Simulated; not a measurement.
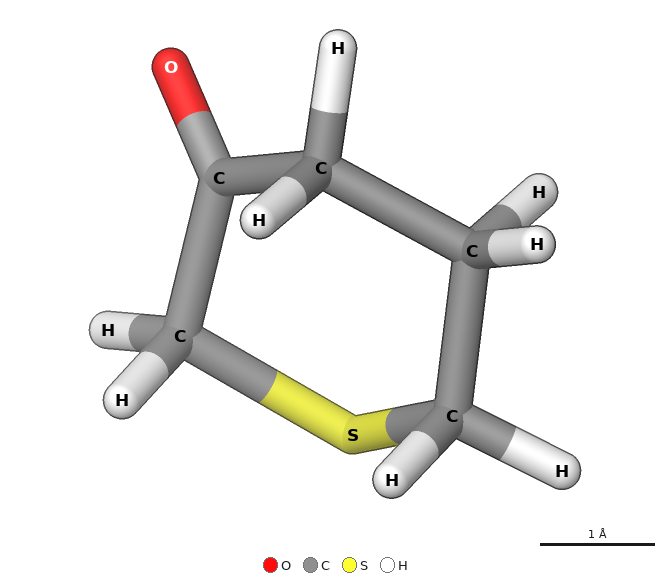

The picture shows the input geometry.

The calculation was set up as follows.

```yaml
crystal:
  periodic: [false, false, false]
  atoms:
    - {symbol: O, position_ang: [-1.346202, 0.896651, -2.048517]}
    - {symbol: C, position_ang: [-0.526253, 0.644720, -1.202196]}
    - {symbol: C, position_ang: [0.023104, -0.745071, -0.990907]}
    - {symbol: C, position_ang: [-0.182154, -1.263840, 0.433658]}
    - {symbol: C, position_ang: [0.386185, -0.326505, 1.482241]}
    - {symbol: S, position_ang: [-0.387622, 1.301195, 1.435001]}
    - {symbol: C, position_ang: [0.016515, 1.710721, -0.281197]}
    - {symbol: H, position_ang: [1.099499, -0.707866, -1.204696]}
    - {symbol: H, position_ang: [-0.442539, -1.406922, -1.721810]}
    - {symbol: H, position_ang: [-1.251299, -1.400675, 0.618137]}
    - {symbol: H, position_ang: [0.290683, -2.247446, 0.527229]}
    - {symbol: H, position_ang: [1.469563, -0.214120, 1.366480]}
    - {symbol: H, position_ang: [0.201827, -0.708114, 2.488759]}
    - {symbol: H, position_ang: [1.102429, 1.801841, -0.389153]}
    - {symbol: H, position_ang: [-0.453747, 2.665443, -0.513028]}
basis:
  gaussian: {orbitals: def2-SVP}
hamiltonian: {xc: {name: PBE}}
md: {timestep: 1 fs, n_steps: 20, ensemble: nvt_nose_hoover, temperature: 1500, initial_velocities: maxwell_boltzmann, seed: 259}
```

It was started with:

```sh
dft run in.yaml --threads 2 --pin off --events-out ev --progress --plain --max-ram 22528MiB --backend cpu
```

What the program printed (its end):

```
mean field -18173.54581131 eV, -667.8654900937 hartree, gradient 3.1e-5 eV, S^2 0.000000; 1 other end points of the search recorded, 0 dependent functions left out
the calculation of the forces begins
reference -18173.54584518 eV, -667.8654913385 hartree; 31, 31 occupied and 111, 111 virtual orbitals, 1602 factors
md step    20: t =    20.00 fs  T =   547.9 K  F+E_penalty+E_count = -18173.54581131 eV  E_kin = 0.920651 eV  conserved = -18172.64323278 eV  (34 SCF iters)
Total energy: -18173.54584518 eV, -667.8654913385 hartree
Atom 0 at    -1.355142     0.915506    -1.976695 Å, force    -0.757911     0.185393    -1.345682 eV/Å
Atom 1 at    -0.406455     0.637027    -1.281131 Å, force     0.067186    -1.304515     0.634415 eV/Å
Atom 2 at    -0.038239    -0.889600    -1.170435 Å, force     1.878496     3.364621     3.935065 eV/Å
Atom 3 at    -0.044640    -1.327774     0.407644 Å, force    -1.557961    -1.505288    -1.612706 eV/Å
Atom 4 at     0.280753    -0.363899     1.583161 Å, force    -0.441069    -0.231672     1.242740 eV/Å
Atom 5 at    -0.373447     1.386867     1.485472 Å, force     0.003981    -0.838012    -0.885546 eV/Å
Atom 6 at     0.003435     1.759303    -0.308575 Å, force    -3.083954    -0.660917     0.575304 eV/Å
Atom 7 at     0.884000    -1.235146    -1.591455 Å, force     1.419172     0.260264    -0.609796 eV/Å
Atom 8 at    -0.778758    -1.426211    -1.632898 Å, force    -2.511178    -1.402893    -1.528603 eV/Å
Atom 9 at    -1.097989    -1.762174     0.431915 Å, force     0.550327     0.736841     0.790278 eV/Å
Atom 10 at     0.523428    -2.309160     0.311539 Å, force     0.193811     0.892129     1.042840 eV/Å
Atom 11 at     1.379994    -0.288431     1.741756 Å, force    -0.096704    -0.116861    -0.001116 eV/Å
Atom 12 at    -0.206626    -0.660435     2.643638 Å, force     0.988670     0.043301    -2.163268 eV/Å
Atom 13 at     0.837500     2.360847    -0.350826 Å, force     3.452958     0.829074    -0.453624 eV/Å
Atom 14 at    -0.757045     2.521081    -0.613543 Å, force    -0.105823    -0.251466     0.379698 eV/Å
Dipole moment:     0.448537    -0.344648     0.124669 e Å
```

The calculation finished and met its thresholds.

The run behind this (15 atoms in its input) took 60 s of wall time on 2 threads of AMD EPYC 7R13. The host was shared with other jobs. The program was a development build.
